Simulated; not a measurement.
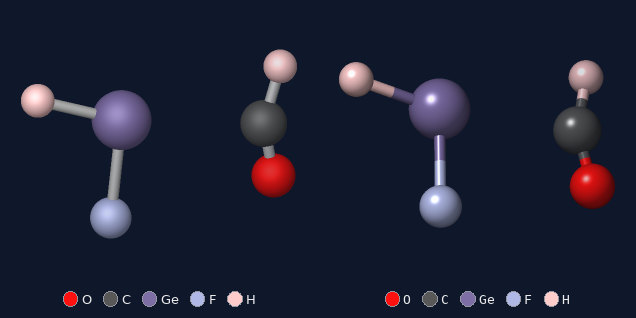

(Drawn from a calculation with the program.)

Both panels show the same species.

The species has charge +1 and is a spin singlet. Geometry: atoms displaced at random (about 0.1 Å) from a stationary point of GFN2-xTB.

Give the formula.

Answer. CH2FGeO(+), 6 atoms: 1 carbon, 2 hydrogen, 1 fluorine, 1 germanium and 1 oxygen. Judged by distances it falls into 2 fragments: CHO, FGeH.

How many bonds of each kind are drawn?

Answer. 1 C–O, 1 Ge–H, 1 F–Ge, 1 C–H. Sticks follow a distance rule.

Cost: the CCSD(T)/def2-TZVPP run behind this (6 atoms in its input) took 3.3 min (wall time) on 4 threads (processor not recorded). The program was a development build.
